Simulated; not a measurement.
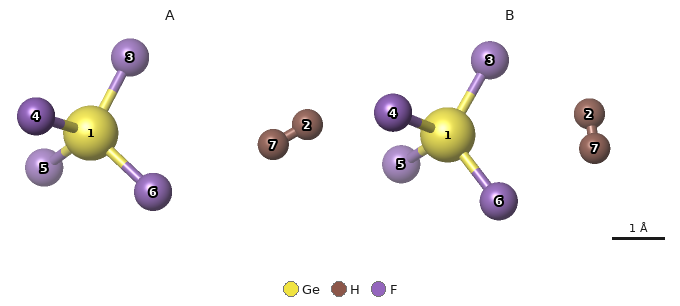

Two geometries of GeH$_{2}$F$_{4}$, drawn at one scale. One is the start of a relaxation, the other its converged end. The picture is a ball-and-stick view, seen at a tilt.

Theory: RKS PBE/def2-SVP. (no spin polarisation; force threshold 0.03 eV/Å; at most 50 steps)

### Which of the two is the end point?

Structure A is the relaxed one. The run was meant to prepare an end point of a later path (reaction) calculation, from a guessed geometry; whether the relaxed structure still is that end point isn't judged here. H2 moves most after the best rigid fit: 1.15 Å. Largest moves by element: H 1.15 Å, F 0.39 Å, Ge 0.33 Å. Near-neighbour distances that change, for instance: H2–H7 0.721 → 0.769 Å, Ge1–F6 1.702 → 1.724 Å, Ge1–F3 1.724 → 1.719 Å. Bond angles that change, for instance: F3–Ge1–F6 116.5° → 109.5°, F3–Ge1–F4 107.2° → 109.6°. Over 19 accepted moves (22 points after the start) the energy falls by 4.92 kcal/mol. Largest force component: 1.8 eV/Å at the start, 0.0064 eV/Å at the end. The line search rejected the trial steps at points 15, 17, 18 of the run, counted from 0. The forces were under the threshold at step 7 (counted from 0), but the run went on from there.

Time and hardware: the PBE/def2-SVP relaxation behind this (7 atoms in its input) took 35 s (wall time) on 2 threads of Arm Neoverse V1, with a peak memory of 0.13 GiB. Command: `dft run input.yaml --threads 2 --pin off --max-ram 3072MiB --backend cpu --events-out ev --progress --plain --runs-dir out`. The host was shared, and the program was a development build.
